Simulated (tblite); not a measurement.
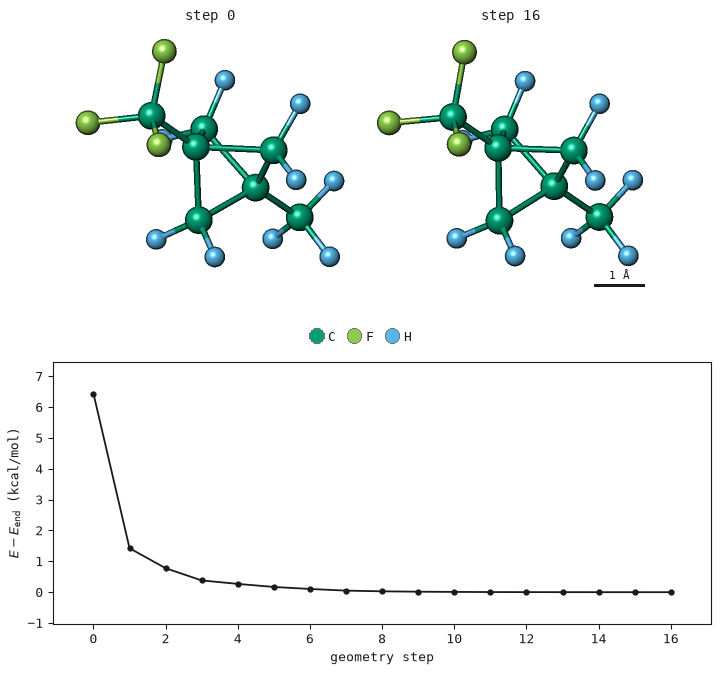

First and last geometry of a relaxation of C7H9F3, with the history of the run. A ball-and-stick model, seen from a free direction.

The calculation used tblite, GFN2-xTB geometry optimisation, gas phase. 

### Read the history and describe the run.

It converged. Over 16 geometry steps the energy falls by 6.44 kcal/mol. A C atom moves most after the best rigid fit: 0.075 Å. By element the largest moves are C 0.075 Å, H 0.046 Å, F 0.028 Å. Some distances before and after: C–C 1.585 → 1.538 Å, C–C 1.471 → 1.500 Å, C–C 1.563 → 1.537 Å, C–H 1.105 → 1.087 Å. Bond angles that change, for instance: C–C–C 78.1° → 74.1°, C–C–C 77.0° → 74.1°, C–C–C 84.4° → 87.1°.

| step | E − E(0), kcal/mol |
| --- | --- |
| 0 | 0.00 |
| 1 | -5.01 |
| 2 | -5.66 |
| 3 | -6.06 |
| 4 | -6.17 |
| 5 | -6.27 |
| 6 | -6.34 |
| 7 | -6.39 |
| 8 | -6.41 |
| 9 | -6.42 |
| 10 | -6.43 |
| 11 | -6.44 |
| 12 | -6.44 |
| 13 | -6.44 |
| 14 | -6.44 |
| 15 | -6.44 |
| 16 | -6.44 |

Time and hardware: the GFN2-xTB geometry optimisation behind this (19 atoms in its input) took 0.16 s on one thread of Intel Xeon at 2.7 GHz, with a peak memory of 0.18 GiB. The host was shared with other jobs.
